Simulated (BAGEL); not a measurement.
# CHFO (formyl fluoride) at 4 levels

Aim: a comparison of 4 runs (B3LYP/6-31G*, B3LYP/def2-TZVPP, PBE0/def2-TZVPP, RI-MP2/def2-TZVPP) of CHFO (formyl fluoride). 

The calculation is run with BAGEL 1.2.2.

## Step 1: Starting point

CHFO: 4 atoms, total charge 0, spin state singlet. SMILES: `O=CF`. Geometry: relaxed at GFN2-xTB.

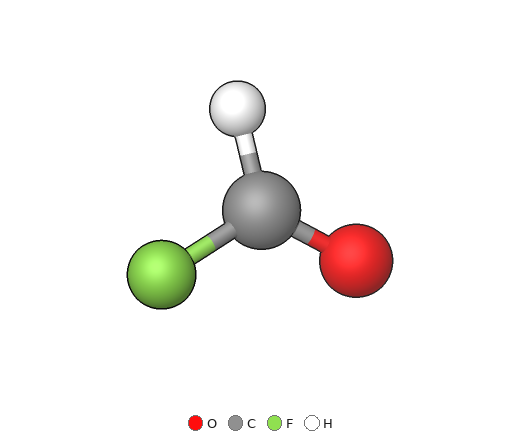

The structure, seen from a chosen angle (oxygen red, carbon grey, fluorine green, hydrogen white).

## Step 2: A single-point energy at B3LYP/6-31G(d) (density fitting with qzvpp-jkfit, spherical functions) (run 1)

Contents of input.json:

```json
{ "bagel": [

{
  "title": "molecule",
  "basis": "6-31gs.json",
  "df_basis": "qzvpp-jkfit",
  "angstrom": true,
  "geometry": [
    { "atom": "O", "xyz": [   -0.889680,    0.196020,    0.829980 ] },
    { "atom": "C", "xyz": [   -0.049740,    0.073340,    0.022930 ] },
    { "atom": "F", "xyz": [    0.584370,   -1.090860,   -0.181350 ] },
    { "atom": "H", "xyz": [    0.355050,    0.821510,   -0.671560 ] }
  ]
},
{ "title": "ks", "xc_func": "b3lyp" },
{ "title": "print", "file": "orbitals.molden", "orbitals": true }

]}
```

The basis set 6-31G* is read from a file made from the Basis Set Exchange's data (not shown).

Run with:

```bash
$ BAGEL_NUM_THREADS=1 BAGEL input.json > input.out
```

The program printed:

```text
* using 1 threads per process

  ===============================================================
  ===============================================================

  *** Geometry ***

  { "atom" : "O", "xyz" : [     -1.681252,      0.370424,      1.568435 ] },
  { "atom" : "C", "xyz" : [     -0.093995,      0.138593,      0.043331 ] },
  { "atom" : "F", "xyz" : [      1.104299,     -2.061427,     -0.342702 ] },
  { "atom" : "H", "xyz" : [      0.670947,      1.552429,     -1.269064 ] },

  Number of auxiliary basis functions:      247

  Since a DF basis is specified, we compute 2- and 3-index integrals:
    o Being stored without compression. Storage requirement is 0.004 GB

  Number of basis functions:       44
  Number of electrons      :       24

    * METHOD: MOLECULE                             0.04

  *** Kohn-Sham DFT ***

    * Removing 5561 points whose weight is below 1.00e-10
    * Grid points: 54063

  === Nuclear Repulsion ===
    67.6421796645

       - DIIS with orbital gradients will be used.

  === KS iteration (b3lyp / 6-31gs.json) ===
      0       -198.14402071          0.17587548           0.07
      1       -193.86074125          0.25643111           0.05
      2       -202.35249258          0.18993479           0.05
[... 14 lines of this table left out ...]
     17       -213.75903151          0.00000000           0.05
    * SCF iteration converged.

    * Permanent dipole moment:
           (   -0.410606,    -0.358581,     0.552791) a.u.

    * METHOD: KS                                   1.03

    * METHOD: PRINT                                0.00

  ===============================================================
```

Wall time 1.2 s (1 thread of Intel Xeon 6975P-C (Granite Rapids), shared host); peak memory 0.14 GiB.

## Step 3: A single-point energy at B3LYP/def2-TZVPP (density fitting with qzvpp-jkfit) (run 2)

Contents of job.json:

```json
{ "bagel" : [

{
  "title" : "molecule",
  "basis" : "tzvpp",
  "df_basis" : "qzvpp-jkfit",
  "angstrom" : "true",
  "geometry" : [
    { "atom" : "O", "xyz" : [      -0.889680,       0.196020,       0.829980 ] },
    { "atom" : "C", "xyz" : [      -0.049740,       0.073340,       0.022930 ] },
    { "atom" : "F", "xyz" : [       0.584370,      -1.090860,      -0.181350 ] },
    { "atom" : "H", "xyz" : [       0.355050,       0.821510,      -0.671560 ] }
  ]
},

{ "title" : "ks", "xc_func" : "b3lyp" },

{ "title" : "print", "file" : "orbitals.molden", "orbitals" : "true" }

]}
```

Run with:

```bash
$ BAGEL_NUM_THREADS=1 BAGEL job.json > job.out
```

The program printed:

```text
* using 1 threads per process

  ===============================================================
  ===============================================================

  *** Geometry ***

  { "atom" : "O", "xyz" : [     -1.681252,      0.370424,      1.568435 ] },
  { "atom" : "C", "xyz" : [     -0.093995,      0.138593,      0.043331 ] },
  { "atom" : "F", "xyz" : [      1.104299,     -2.061427,     -0.342702 ] },
  { "atom" : "H", "xyz" : [      0.670947,      1.552429,     -1.269064 ] },

  Number of auxiliary basis functions:      247

  Since a DF basis is specified, we compute 2- and 3-index integrals:
    o Being stored without compression. Storage requirement is 0.023 GB

  Number of basis functions:      107
  Number of electrons      :       24

    * METHOD: MOLECULE                             0.07

  *** Kohn-Sham DFT ***

    * Removing 5561 points whose weight is below 1.00e-10
    * Grid points: 54063

  === Nuclear Repulsion ===
    67.6421796645

       - DIIS with orbital gradients will be used.

  === KS iteration (b3lyp / tzvpp) ===
      0       -187.17989237          0.18569956           0.16
      1       -178.11357553          0.22970261           0.17
      2       -196.09296777          0.15822132           0.16
[... 14 lines of this table left out ...]
     17       -213.86682945          0.00000001           0.16
    * SCF iteration converged.

    * Permanent dipole moment:
           (   -0.411982,    -0.420656,     0.577670) a.u.

    * METHOD: KS                                   3.31

    * METHOD: PRINT                                0.01

  ===============================================================
```

Run time: 3.6 s. Hardware: 1 thread of Intel Xeon 6975P-C (Granite Rapids), shared host; peak memory 0.28 GiB.

Run 3 isn't shown in full; the table further down has it.

## Step 4: The energy at RI-MP2/def2-TZVPP (density fitting with qzvpp-jkfit) (run 4)

Contents of input.json:

```json
{ "bagel" : [

{
  "title" : "molecule",
  "basis" : "tzvpp",
  "df_basis" : "qzvpp-jkfit",
  "angstrom" : true,
  "geometry" : [
    { "atom" : "O", "xyz" : [      -0.889680,       0.196020,       0.829980 ] },
    { "atom" : "C", "xyz" : [      -0.049740,       0.073340,       0.022930 ] },
    { "atom" : "F", "xyz" : [       0.584370,      -1.090860,      -0.181350 ] },
    { "atom" : "H", "xyz" : [       0.355050,       0.821510,      -0.671560 ] }
  ]
},

{
  "title" : "hf"
},

{
  "title" : "mp2",
  "ncore" : 3
}

]}
```

Run with:

```bash
$ BAGEL_NUM_THREADS=1 BAGEL input.json > input.out
```

The program printed:

```text
* using 1 threads per process

  ===============================================================
  ===============================================================

  *** Geometry ***

  { "atom" : "O", "xyz" : [     -1.681252,      0.370424,      1.568435 ] },
  { "atom" : "C", "xyz" : [     -0.093995,      0.138593,      0.043331 ] },
  { "atom" : "F", "xyz" : [      1.104299,     -2.061427,     -0.342702 ] },
  { "atom" : "H", "xyz" : [      0.670947,      1.552429,     -1.269064 ] },

[... 23 lines left out ...]
    * SCF iteration converged.
[... 1 line left out ...]
    * Permanent dipole moment:
[... 2 lines left out ...]
    * METHOD: HF                                   0.37

  *** RHF ***

  === Nuclear Repulsion ===
    67.6421796645

      * DIIS with orbital gradients will be used.

  === RHF iteration (tzvpp) ===
      0       -212.84371858          0.00000000           0.01
    * SCF iteration converged.

    * Permanent dipole moment:
           (   -0.480205,    -0.499192,     0.676664) a.u.

  === DF-MP2 calculation ===

    * freezing 3 orbitals
    * 3-index integral transformation done
    * assembly done

      MP2 correlation energy:   -0.6341401239      0.01

      MP2 total energy:       -213.4778587014

    * METHOD: MP2                                  0.05

  ===============================================================
```

Wall time 0.64 s (1 thread of Intel Xeon 6975P-C (Granite Rapids), shared host).

## Step 5: The series

| run | level | frozen core orbitals | energy (Eh) | dipole moment (D) | HOMO energy (eV) | LUMO energy (eV) | wall time |
| --- | --- | --- | --- | --- | --- | --- | --- |
| 1 | B3LYP/6-31G* (density fitting with qzvpp-jkfit, spherical functions) | – | -213.759032 | 1.97 | -8.86 | -0.64 | 1.2 s |
| 2 | B3LYP/def2-TZVPP (density fitting with qzvpp-jkfit) | – | -213.866829 | 2.10 | -9.31 | -1.23 | 3.6 s |
| 3 | PBE0/def2-TZVPP (density fitting with qzvpp-jkfit) | – | -213.643809 | 2.09 | -9.56 | -0.89 | 3.3 s |
| 4 | RI-MP2/def2-TZVPP (density fitting with qzvpp-jkfit) | 3 | -213.477859 | – | – | – | 0.64 s |

## Step 6: What came out

```
                                          quantity          value
                               run 4: total energy  -213.47786 Eh
run 4: correlation energy (3 core orbitals frozen)     -634.1 mEh
```

In words: Over runs 1, 2, 3 the dipole moment (its size) runs from 1.97 D (B3LYP/6-31G*) to 2.10 D (B3LYP/def2-TZVPP). Over runs 1, 2, 3 the HOMO–LUMO gap runs from 8.08 eV (B3LYP/def2-TZVPP) to 8.67 eV (PBE0/def2-TZVPP). Totals of different functionals can't be ranked against each other. All runs together took 8.8 s, the longest 3.6 s.
